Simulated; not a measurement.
# Amorphous Si₇Ge₃: ring sizes

Amorphous Si₇Ge₃ at 3.16 g/cm³. 120 atoms were held at 3500 K as a melt, then quenched to 700 K at 100 K/ps, with Tersoff's potential (1989). After that the atoms were relaxed with PBE in the fixed cell. The density was set from the start.

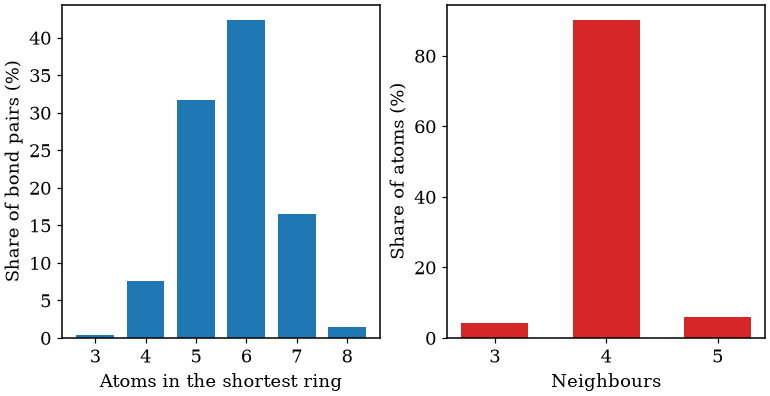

For every two bonds that meet at an atom, the left panel takes the smallest closed loop of bonds that runs through both. In crystalline silicon, germanium and diamond this is always a ring of six. Here 42 % of the pairs close in six atoms, 32 % in five and 17 % in seven. 90 % of the atoms have four neighbours, 6 % five and 4 % three. Odd rings can't occur in a diamond lattice, so they measure how far the network is from a crystal.

Unless a measurement is named, the values are calculated.

Cost of the run (relaxation of atoms, PBE, Si7Ge3, 120 atoms, k-mesh 1×1×1, cutoff 420 eV): 8.7 min of wall time on 4 threads of Arm Neoverse V2, shared host.
